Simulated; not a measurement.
# Tunnelling through a barrier: Ni/hBN/Cu

Runs of a Ni/hBN/Cu, by PBE; each point is a run of its own. The parts are Ni fcc (111), hBN sheets and Cu fcc (111). To fit on one net, parts of the stack are strained in the plane by up to 3.0 %. The vertical scale is logarithmic.

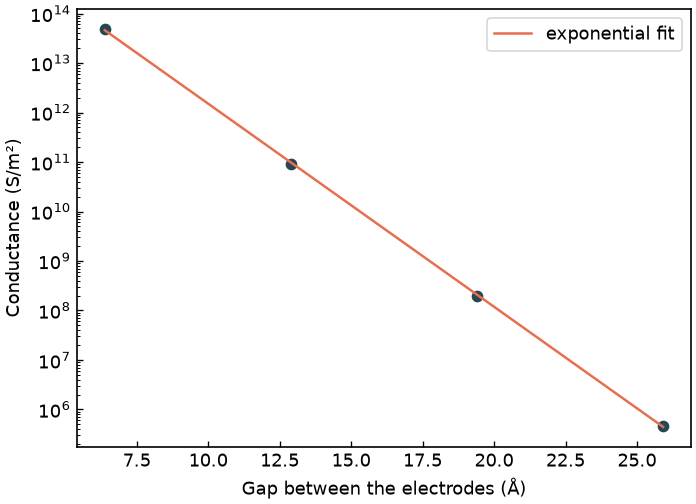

The conductance falls by a factor e for every 1.06 Å, which is a decay of β = 0.94 per Å. Single conductances are uncertain: the largest of the program's own error estimates, for the mesh of k-points, reaches 11 %, and others add to it.

| Gap between the electrodes (Å) | Conductance (S/m²) |
| --- | --- |
| 6.38 | 4.9 × 10¹³ |
| 12.89 | 9.1 × 10¹⁰ |
| 19.4 | 2.0 × 10⁸ |
| 25.91 | 470000 |

Unless a measurement is named, the values are calculated.

Measured cost of this study's runs, whether or not they are used above (SCF and transmission, PBE, spin-polarised, k-mesh 12×12×1, cutoff 420 eV), all on 4 threads of Arm Neoverse V1, shared host:

| formula | atoms | wall time |
| --- | --- | --- |
| Cu8Ni10BN | 20 | 6.7 min |
| Cu8Ni10B3N3 | 24 | 8.7 min |
| Cu8Ni10B5N5 | 28 | 10 min |
| Cu8Ni10B7N7 | 32 | 11 min |
